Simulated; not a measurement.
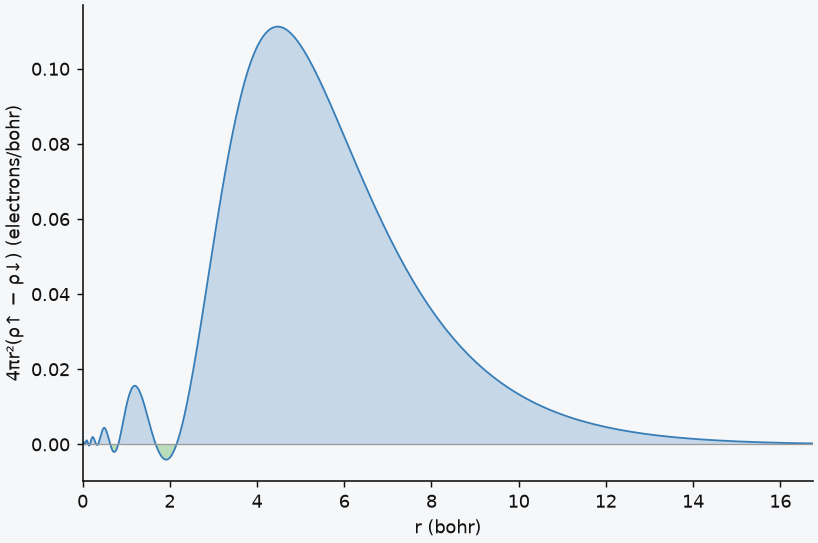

Lr with charge -0.5 in the configuration [Rn] 5f14 7s2 7p1.5 (7p: 1 up, 0.5 down). Method: scalar-relativistic Kohn-Sham, PBE, spin-polarised, spherical densities, finite nucleus; computed with the in-house radial solver.

The plot shows the radial spin density.

What does the plot show?

Answer. The curve integrates to 0.5 unpaired electrons, held by 7p (+0.5). Its largest value, 0.111 electrons/bohr, lies near r = 4.5 bohr. Regions of the opposite sign are negligible.

Run time: the run behind this took 0.74 s of wall time on one thread (processor not recorded).
